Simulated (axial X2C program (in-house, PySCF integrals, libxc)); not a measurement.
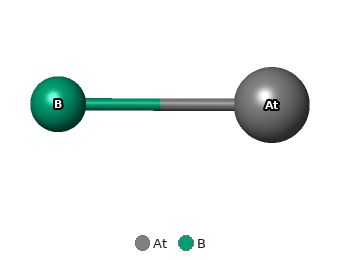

Figure 1. The molecule at the reference distance of 2.251 Å.

**Relativistic diatomic calculation, with input and output: AtB**

AtB. The reference is closed-shell AtB; the roots are vertical excitation energies. The distance is the PBE0 minimum at charge 0. Computed at this level: EOM-EE-CCSD, two-component X2C with atomic mean-field Coulomb and Gaunt terms, At dyall-acv3z, B dyall-av3z (cores contracted) (axial X2C program (in-house, PySCF integrals, libxc)).

**The input**
```
{"zs": [85, 5], "q": 0, "bas": ["dyall-acv3z", "dyall-av3z"], "r0": 2.32, "eom": "ee", "thr": -1.0, "nmax": 88}
```

The line is the task of a batch: nuclear charges, charge, bases, a first guess of the distance and further settings. This report covers the levels named above. The log is that of the reference distance 2.251 Å.

Hardware: 1 thread of Arm Neoverse V1, 24 GiB of memory available, shared host.

Launched within a batch (the task file carries these settings):
```bash
python <driver script> task.json out
```

**Log**
```
two-component X2C + atomic mean field  HF
basis functions 222  fitting functions 1222  grid points 5079
iter        total energy     max residual
   1     -22896.697980384     8.35e+01
   2     -22898.415300992     7.80e+01
   3     -22899.898878399     6.84e+01
   4     -22900.947208100     5.69e+01
   5     -22902.292064709     3.11e+01
   6     -22902.844134160     9.34e+00
   7     -22902.926464203     2.22e+00
   8     -22902.979016995     1.04e+00
   9     -22902.993415325     1.21e+00
  10     -22903.000825582     4.24e-01
  11     -22903.002520946     2.62e-01
  12     -22903.002977509     1.48e-01
  13     -22903.003112134     5.17e-02
  14     -22903.003145173     4.29e-02
  15     -22903.003158326     2.52e-02
  16     -22903.003162329     4.93e-03
  17     -22903.003163676     6.04e-03
  18     -22903.003164365     5.49e-03
  19     -22903.003164780     2.34e-03
  20     -22903.003165004     1.77e-03
  21     -22903.003165130     1.57e-03
  22     -22903.003165213     9.55e-04
  23     -22903.003165262     6.95e-04
  24     -22903.003165283     6.91e-04
  25     -22903.003165290     3.41e-04
  26     -22903.003165292     1.91e-04
  27     -22903.003165292     6.02e-05
  28     -22903.003165292     5.10e-05
  29     -22903.003165292     2.38e-05
  30     -22903.003165292     1.53e-05
  31     -22903.003165292     4.70e-06
  32     -22903.003165292     2.33e-06
  33     -22903.003165292     1.73e-06
converged
one-electron -31437.52303730  Coulomb 8876.25742193  exact exchange -418.67740559  xc functional 0.00000000  nuclear repulsion 99.91129038  atomic mean-field constant -22.97143470
correlated 10  virtual 274  natural virtual 88  E(MP2) -0.201416328  MP2 remainder -0.025104720
iter   CCSD correlation   residual
   1     -0.192921840   1.53e-01
   2     -0.202004207   7.20e-02
   3     -0.205275708   3.52e-02
   4     -0.205475209   1.15e-02
   5     -0.205568652   3.96e-03
   6     -0.205573121   1.98e-03
   7     -0.205572382   1.07e-03
   8     -0.205580160   6.29e-04
   9     -0.205576549   3.92e-04
  10     -0.205579454   2.22e-04
  11     -0.205576812   1.02e-04
  12     -0.205577524   4.78e-05
  13     -0.205577483   1.98e-05
  14     -0.205577533   7.35e-06
  15     -0.205577582   3.16e-06
  16     -0.205577584   1.39e-06
(T) -0.01012677823408008  T1 0.0356  D1 0.0595  max T2 0.037
EOM-EE-CCSD roots
2*Omega      energy/Eh   energy/eV  one-particle weight
    0       0.06936839      1.8876      0.955
    0       0.07174949      1.9524      0.952
    0       0.13974418      3.8026      0.915
    0       0.16305942      4.4371      0.896
    0       0.17824908      4.8504      0.939
    2       0.07276572      1.9801      0.954
    2       0.12019224      3.2706      0.931
    2       0.13788303      3.7520      0.906
    2       0.17855070      4.8586      0.937
    4       0.07706079      2.0969      0.952
    4       0.14329737      3.8993      0.902
    4       0.20328543      5.5317      0.898
    6       0.14137239      3.8469      0.916
```

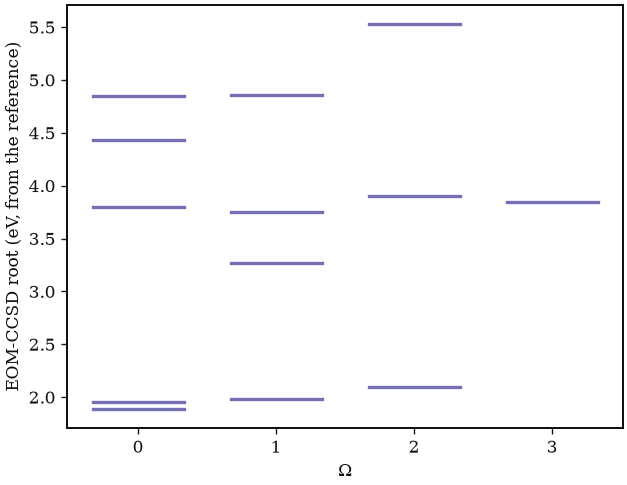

Figure 2. EOM-CCSD roots by Ω at 2.25 Å. The lowest has Ω = 0 and lies at 1.888 eV, with one-particle weight 0.95.

**Results in brief**

```
                                                                                                         quantity                 value
                                                                                                          outcome             converged
                                                                                   HF energy of the reference AtB  −22903.00317 hartree
                                                                                  MP2 energy of the reference AtB  −22903.20458 hartree
CCSD energy of the reference AtB (with the MP2 share of the virtual spinors left out of the coupled-cluster step)  −22903.23385 hartree
                                                                              CCSD(T) energy of the reference AtB  −22903.24397 hartree
                                         T1 diagnostic (spinor form; for a closed shell √2 times the usual value)                 0.036
                                                                                                        wall time                  29 s
                                                                                                      peak memory              0.68 GiB
```
